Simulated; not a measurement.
```yaml
crystal:
  periodic: [false, false, false]
  atoms:
    - {symbol: B, position_ang: [-0.675464, -0.989594, -0.162730]}
    - {symbol: S, position_ang: [0.897788, -1.303881, 0.518107]}
    - {symbol: Ge, position_ang: [0.170733, 0.822114, -0.024989]}
    - {symbol: H, position_ang: [-1.621432, -1.629908, -0.475655]}
    - {symbol: H, position_ang: [1.202883, 1.487087, -1.223793]}
    - {symbol: H, position_ang: [0.303387, 1.892936, 1.063364]}
basis:
  gaussian: {orbitals: def2-TZVPP}
hamiltonian: {xc: r2scan, dispersion: d4}
```

Geometry: moved along internal coordinates away from the minimum.

Work out the structure from the coordinates.

It has 6 atoms: 1 boron, 1 germanium, 3 hydrogen and 1 sulfur (BGeH3S). As SMILES it reads `[BH]1[S][GeH2]1`. Among its groups: B–H bond.

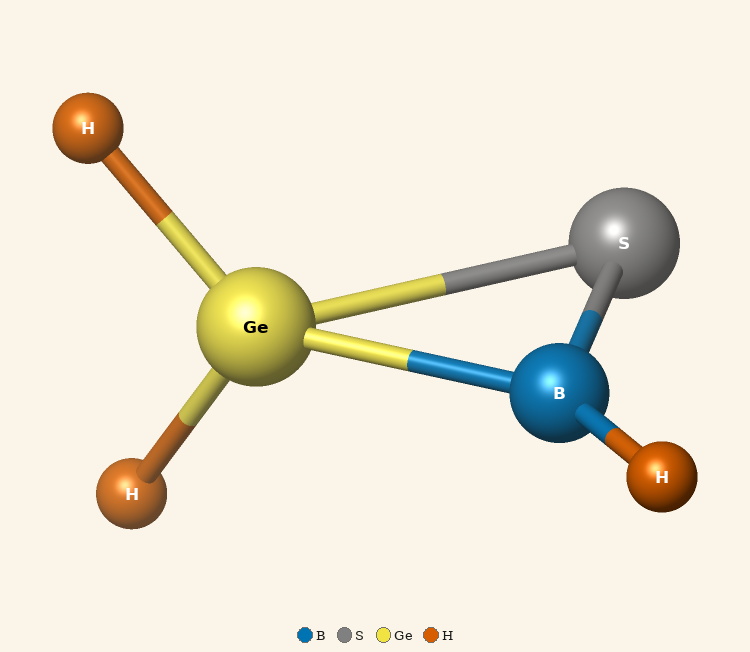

Simulated data, not a measurement (program: the program).

Cost: the r2SCAN-D4/def2-TZVPP run behind this (6 atoms in its input) took 1.4 s of wall time on 2 threads (processor not recorded). The program was a development build.
